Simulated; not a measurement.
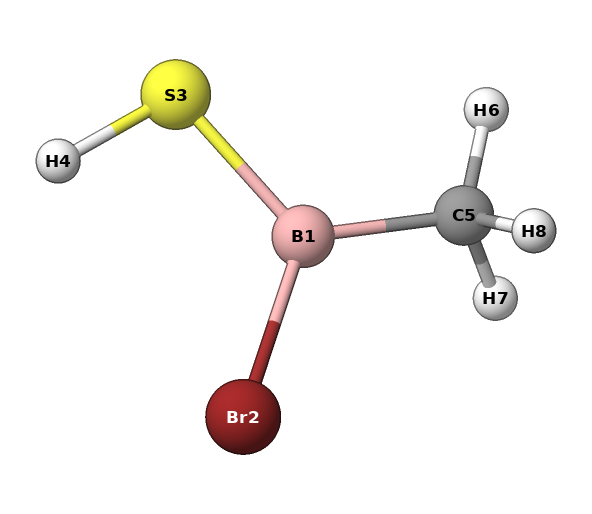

Atoms carry their numbers in the input. The computed structure is the end point of a PBE0-D4/def2-TZVP optimisation.

Estimate the angles Br2–B1–S3, Br2–B1–C5, S3–B1–C5, B1–S3–H4, B1–C5–H6, B1–C5–H7, H6–C5–H7, H7–C5–H8.

| angle | degrees |
| --- | --- |
| Br2–B1–S3 | 120.4 |
| Br2–B1–C5 | 119.4 |
| S3–B1–C5 | 120.2 |
| B1–S3–H4 | 98.5 |
| B1–C5–H6 | 113.5 |
| B1–C5–H7 | 110.0 |
| H6–C5–H7 | 108.5 |
| H7–C5–H8 | 106.0 |

The PBE0-D4/def2-TZVP run behind this (8 atoms in its input) took 61 s of wall time on 4 threads of Intel Xeon at 2.5 GHz. The host was shared, and the program was a development build.
